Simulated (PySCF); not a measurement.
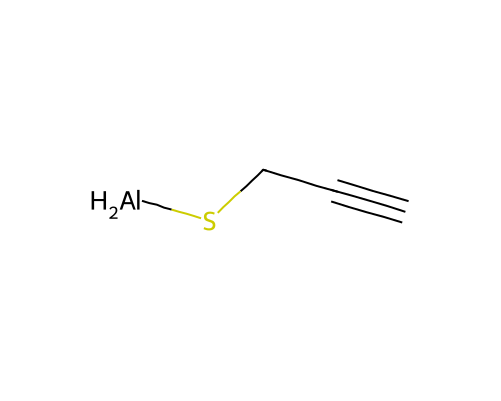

Skeletal drawing of a molecule.

Write the SMILES.

Answer. C#CC[S][AlH2]

Give the formula, hydrogens included.

Answer. C3H5AlS.

An optimisation with PBE0-D3(BJ)/def2-SVP gave a structure of which point group?

Answer. Cs. Other conformers may differ.

The parts below concern this one geometry. Atoms keep their numbers from picture to picture. Computed geometry: PBE0-D3(BJ)/def2-SVP optimisation. No frequency run is at hand to confirm it as a minimum.

## Geometry

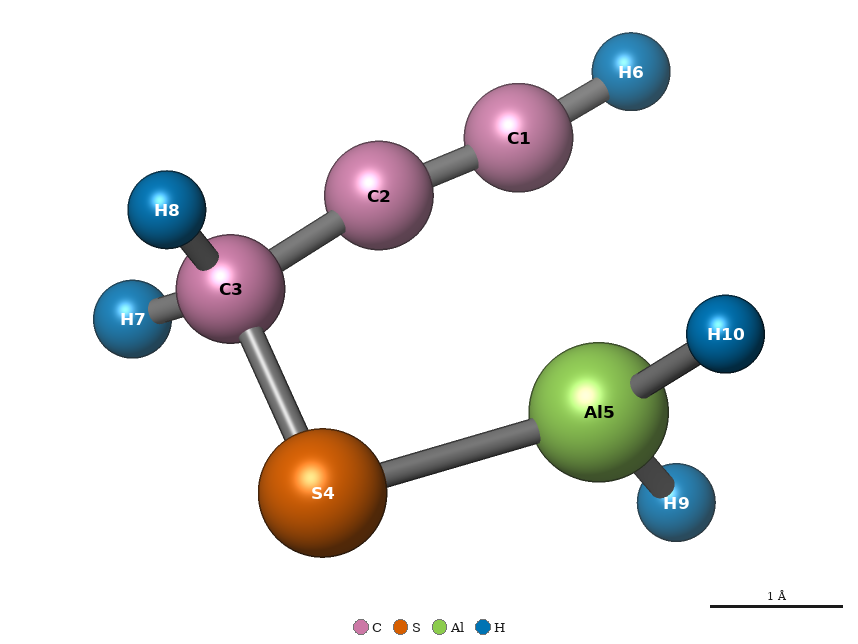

No frequency run is at hand to confirm it as a minimum.

Give these bond angles: C2–C1–H6, C1–C2–C3, C2–C3–S4, C2–C3–H7, C2–C3–H8, S4–C3–H7, S4–C3–H8, C3–S4–Al5, S4–Al5–H9, S4–Al5–H10.

```tsv
angle	degrees
C2–C1–H6	172.0
C1–C2–C3	170.3
C2–C3–S4	105.6
C2–C3–H7	110.6
C2–C3–H8	110.7
S4–C3–H7	110.7
S4–C3–H8	110.7
C3–S4–Al5	90.7
S4–Al5–H9	117.5
S4–Al5–H10	117.2
```

## Electronic properties

No frequency run is at hand to confirm it as a minimum. Method: CAM-B3LYP/pcSseg-2, gas phase (PySCF 2.14.0).

Computed properties:

- dipole moment: 3.38 D
- HOMO energy (Kohn–Sham orbital): −8.01 eV
- LUMO energy (Kohn–Sham orbital): −0.37 eV
- HOMO–LUMO gap: 7.64 eV

## Quadrupole coupling

No frequency run is at hand to confirm it as a minimum. Electric field gradients from the ground-state density, PBE0/STO-3G (PySCF 2.14.0), non-relativistic apart from any core potentials.

Give the largest field-gradient component, the quadrupole coupling constant and the asymmetry for 33S at S4 (Q = −67.81 mb), 27Al at Al5 (Q = 146.6 mb).

| atom | V_zz (a.u.) | e²qQ/h (MHz) | η |
| --- | --- | --- | --- |
| S4 | −3.996 | 63.7 | 0.86 |
| Al5 | 1.028 | 35.4 | 0.47 |

## Bond orders

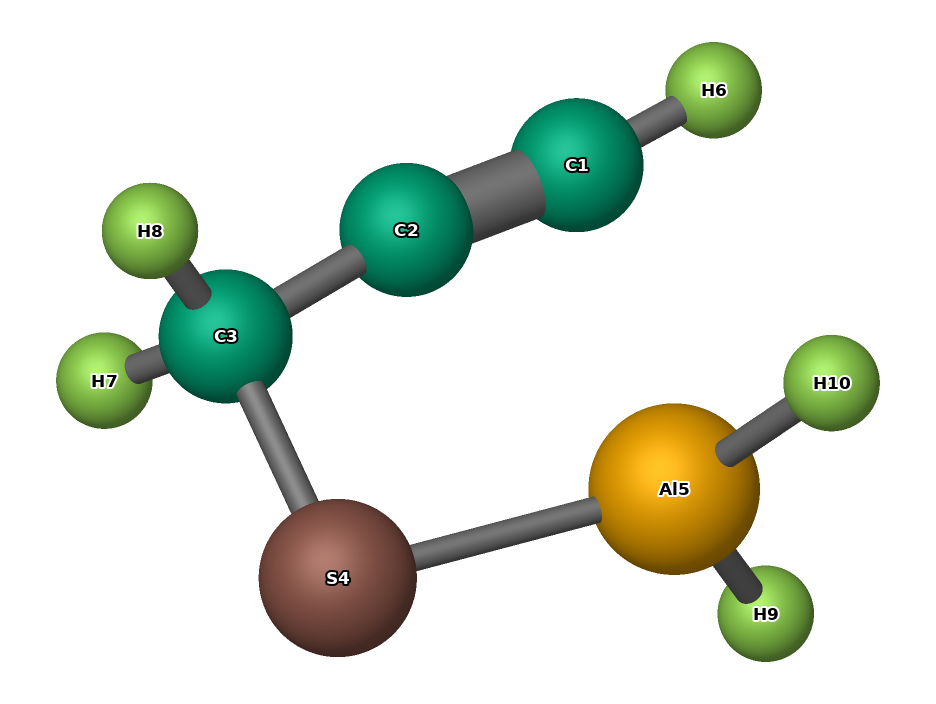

The thickness of each stick grows with its Mayer bond order. No frequency run is at hand to confirm it as a minimum. Method: PBE0/STO-3G (PySCF 2.14.0).

List the Mayer bond orders of C1–C2, C1–H6, C2–C3, C3–S4, C3–H7, C3–H8, S4–Al5, Al5–H9, Al5–H10. Atoms whose distances differ by more than 0.02 Å in this geometry are listed apart.

```
   bond  Mayer order  length (Å)
  C1–C2         2.68       1.221
  C1–H6         0.97       1.078
  C2–C3         1.07       1.451
  C3–S4         0.93       1.845
  C3–H7         0.94       1.101
  C3–H8         0.94       1.101
 S4–Al5         0.80       2.285
 Al5–H9         0.86       1.590
Al5–H10         0.86       1.590
```

## NMR shielding

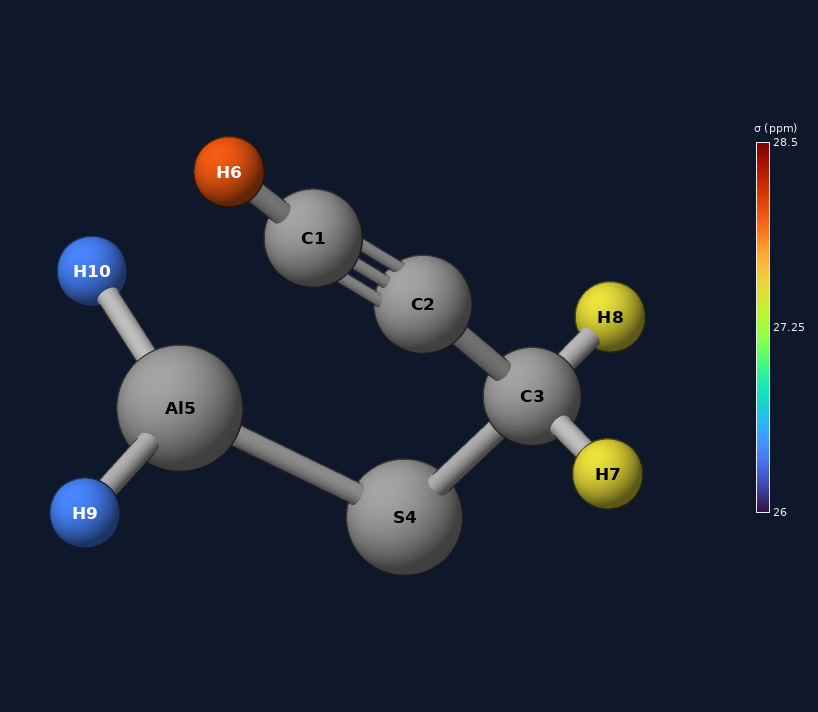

Atoms are coloured by their isotropic NMR shieldings (H only, the others grey). No frequency run is at hand to confirm it as a minimum. Properties computed with GIAO OPBE/pcSseg-2 NMR shielding, non-relativistic, gas phase (PySCF 2.14.0).

List the isotropic NMR shieldings of the H atoms.

| atom | σ (ppm) |
| --- | --- |
| H6 | 28.00 |
| H7 | 27.52 |
| H8 | 27.50 |
| H9 | 26.40 |
| H10 | 26.40 |

Wall time of the runs with 10 atoms in the input: PBE0/STO-3G NMR shielding, 2.3 s; CAM-B3LYP/pcSseg-2 NMR shielding, 30 s; OPBE/pcSseg-2 NMR shielding, 36 s; PBE0-D3(BJ)/def2-SVP geometry optimisation, 39 s. They ran on one thread of AMD EPYC 7R43. Each time covers all that its run computed. The hosts were shared with other jobs, which can slow a run.
